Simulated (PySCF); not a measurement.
Run report: C₃H₁₃BO₃Si₂, NMR shielding calculation

- system: C₃H₁₃BO₃Si₂, SMILES CC(C)[SiH2]O[SiH2]B(O)O
- method: GIAO B3LYP/6-31G* NMR shielding, non-relativistic, gas phase (PySCF 2.14.0)

The geometry comes from this level: GFN2-xTB. Figures and captions count atoms from 1; the log counts them from 0 in places.

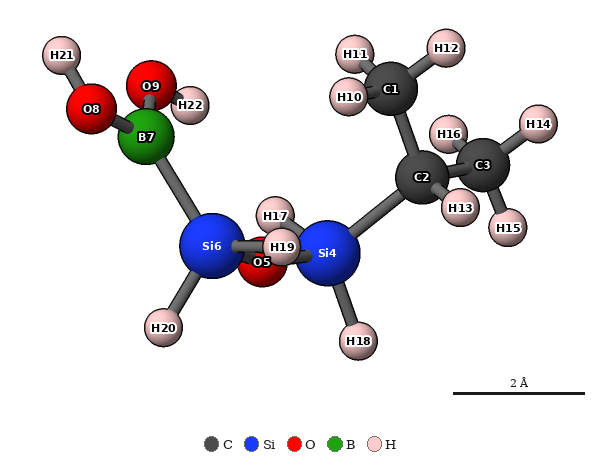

The structure as given in the input (ball-and-stick view, seen at a tilt; atoms are numbered from 1 in the order of the input).

Input file:
```
{"job": {"xc": "B3LYP", "basis": "6-31G*", "kind": "nmr", "pop": false}, "charge": 0, "multiplicity": 1}
C     -1.154371     1.187100     0.372110
C     -1.718649    -0.044346    -0.336688
C     -3.096511    -0.387258     0.224880
Si    -0.537044    -1.540303    -0.231889
O      0.925182    -1.131763    -0.774355
Si     2.235916    -0.275593    -1.283132
B      2.919309     0.628300     0.333995
O      4.071553     1.332153     0.276795
O      2.295048     0.583551     1.545110
H     -0.181691     1.455039    -0.037820
H     -1.043423     1.000456     1.439611
H     -1.820691     2.041037     0.249851
H     -1.847641     0.218844    -1.392992
H     -3.778518     0.456476     0.124534
H     -3.524819    -1.237836    -0.299863
H     -3.026579    -0.642540     1.280402
H     -0.349193    -1.938021     1.171738
H     -1.006368    -2.647576    -1.062108
H      1.745538     0.573778    -2.383640
H      3.069072    -1.310459    -1.911411
H      4.333412     1.730175     1.111228
H      1.480056     0.084061     1.582794
```

The first line tells a small driver script what to run in PySCF; the rest is the geometry in Å.

Command:
```bash
OMP_NUM_THREADS=1 python <driver script> task.json out
```

The program's output:
```
coarse grid: 18912 points
cycle   1  E = -951.6086424806  dE =  1.012e+00  |g| = 1.248e+00  |ddm| = 4.137e+00
cycle   2  E = -951.1257488206  dE =  4.829e-01  |g| = 2.003e+00  |ddm| = 2.471e+00
cycle   3  E = -951.9042976970  dE = -7.785e-01  |g| = 1.907e-01  |ddm| = 1.707e+00
cycle   4  E = -951.9108647052  dE = -6.567e-03  |g| = 8.455e-02  |ddm| = 2.308e-01
cycle   5  E = -951.9122651541  dE = -1.400e-03  |g| = 2.156e-02  |ddm| = 7.547e-02
cycle   6  E = -951.9123600673  dE = -9.491e-05  |g| = 4.652e-03  |ddm| = 1.870e-02
cycle   7  E = -951.9123651253  dE = -5.058e-06  |g| = 1.192e-03  |ddm| = 5.190e-03
final grid: 172144 points
cycle   8  E = -951.8156845702  dE = -3.360e-05  |g| = 7.117e-03  |ddm| = 2.511e-02
cycle   9  E = -951.8156759829  dE =  8.587e-06  |g| = 9.267e-03  |ddm| = 1.554e-02
cycle  10  E = -951.8156978108  dE = -2.183e-05  |g| = 6.823e-04  |ddm| = 8.743e-03
cycle  11  E = -951.8156979058  dE = -9.493e-08  |g| = 2.550e-04  |ddm| = 7.450e-04
cycle  12  E = -951.8156979171  dE = -1.137e-08  |g| = 6.892e-05  |ddm| = 2.097e-04
cycle  13  E = -951.8156979181  dE = -9.463e-10  |g| = 2.406e-05  |ddm| = 6.938e-05
```

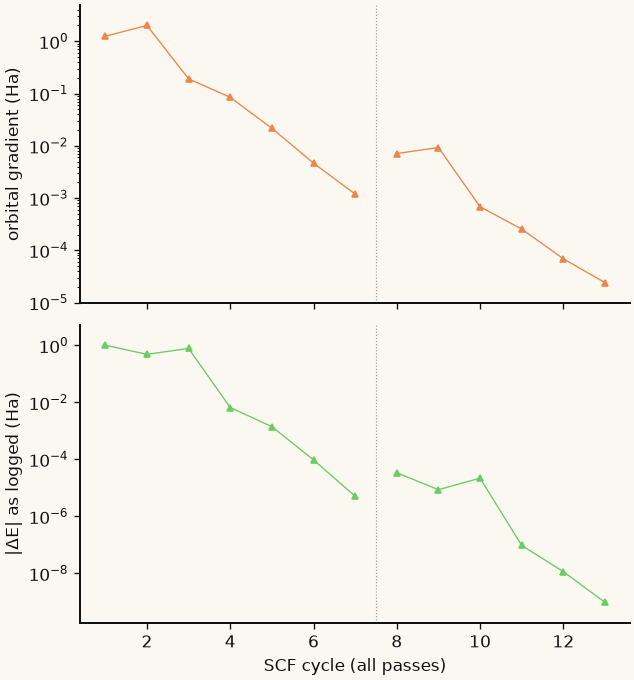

Convergence of the self-consistent field: orbital gradient and size of the energy change against the SCF cycle. The dotted line marks the change from a coarse to the final integration grid. The first 7 cycles use a coarse grid, the final grid takes over at cycle 8, and the field converges after 13 cycles in all.

```
converged SCF energy = -951.8156979181

GIAO shielding tensors (ppm)
atom      isotropic    diamagn.    paramagn.     s11        s22        s33       span
  0 C      171.766     251.895     -80.128    163.420    164.792    187.088     23.668
  1 C      173.206     244.728     -71.522    169.026    170.503    180.088     11.062
  2 C      176.056     246.321     -70.266    164.805    169.831    193.531     28.726
  3 Si     413.724     883.388    -469.664    375.053    410.223    455.896     80.843
  4 O      324.278     397.970     -73.692    250.275    344.108    378.450    128.175
  5 Si     432.870     883.627    -450.758    374.146    404.678    519.786    145.640
  6 B       84.266     199.704    -115.438     67.823     76.591    108.385     40.563
  7 O      208.825     385.444    -176.619     93.071    243.758    289.646    196.575
  8 O      191.348     399.006    -207.658     38.742    246.908    288.394    249.652
  9 H       31.082      36.185      -5.104     26.397     30.079     36.769     10.371
 10 H       31.705      34.646      -2.941     28.707     30.158     36.250      7.543
 11 H       31.081      32.898      -1.817     26.953     29.304     36.985     10.032
 12 H       31.133      32.367      -1.234     27.123     29.968     36.309      9.186
 13 H       31.351      29.819       1.531     27.390     29.170     37.492     10.102
 14 H       31.396      29.280       2.117     26.577     29.492     38.120     11.542
 15 H       31.804      30.526       1.278     27.999     30.256     37.156      9.156
 16 H       27.452      33.038      -5.586     23.876     26.656     31.824      7.948
 17 H       27.231      30.984      -3.754     22.848     26.246     32.598      9.750
 18 H       27.041      31.989      -4.948     23.218     26.243     31.662      8.444
 19 H       27.046      29.263      -2.217     22.855     25.894     32.390      9.534
 20 H       28.133      27.359       0.774     23.885     24.327     36.187     12.302
 21 H       27.447      35.659      -8.212     22.062     26.076     34.204     12.142
```

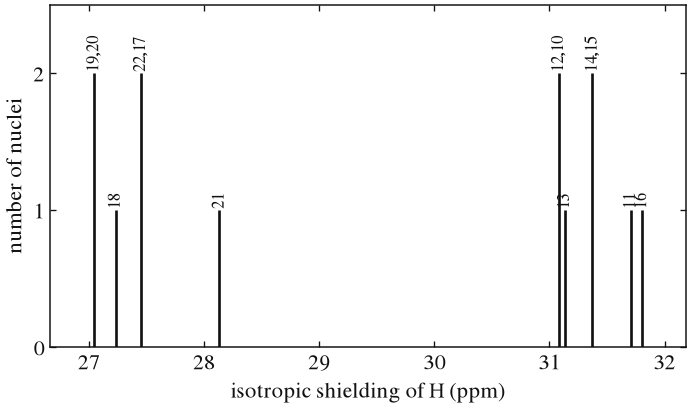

Isotropic shieldings of the hydrogen nuclei in this fixed geometry, labelled by atom number; shielding grows to the right, so chemical shift grows to the left. The least shielded is H19 (27.0 ppm), the most shielded H16 (31.8 ppm).

Results in brief:

| quantity | value |
| --- | --- |
| outcome | converged |
| total energy | −951.815698 hartree |
| HOMO | −7.35 eV |
| LUMO | 0.02 eV |
| dipole moment | 1.84 D |
| isotropic shielding, C | 171.8 to 176.1 ppm |
| isotropic shielding, Si | 413.7 to 432.9 ppm |
| isotropic shielding, O | 191.3 to 324.3 ppm |
| isotropic shielding, B | 84.3 ppm |
| isotropic shielding, H | 27.0 to 31.8 ppm |
| hardware | 1 CPU thread, shared host |
| wall time | 27 s |
| peak memory | 0.82 GiB |

Hardware: one thread of Arm Neoverse V1. The machine was shared with other jobs.
